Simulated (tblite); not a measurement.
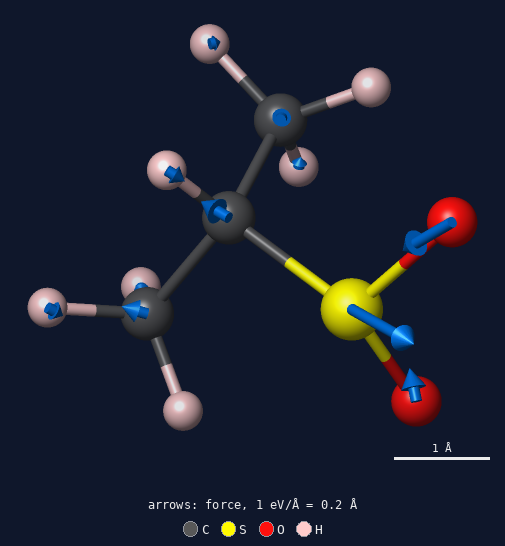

Starting geometry of C$_{3}$H$_{7}$O$_{2}$S (charge −1) with the computed forces as blue arrows. Style: ball-and-stick. Shown at a tilt.

Computed with GFN2-xTB geometry optimisation, gas phase (tblite). 

Q: Is this structure relaxed? If not, where do the atoms go?

A: It isn't relaxed: the largest force vector, on the S atom, is 6.65 eV/Å. The final displacements have little in common with the starting forces (cosine between the two patterns 0.23). Over 84 geometry steps the energy falls by 147.3 kJ/mol. The atom that moves furthest after the best rigid fit is an H atom (0.92 Å). By element the largest moves are H 0.92 Å, O 0.30 Å, C 0.18 Å, S 0.18 Å. Some distances before and after: O–S 1.674 → 1.494 Å, C–S 1.794 → 1.948 Å, C–H 1.128 → 1.090 Å, O–S 1.522 → 1.494 Å. Bond angles that change, for instance: C–S–O 113.6° → 101.3°, C–S–O 113.0° → 101.0°, C–C–S 112.3° → 106.4°. Among other motions, groups turn about C–C by about 50°, C–C by about 25°.

The GFN2-xTB geometry optimisation behind this (13 atoms in its input) needed 0.45 s on one thread of AMD EPYC 7B13, with a peak memory of 0.18 GiB. The host was shared with other jobs.
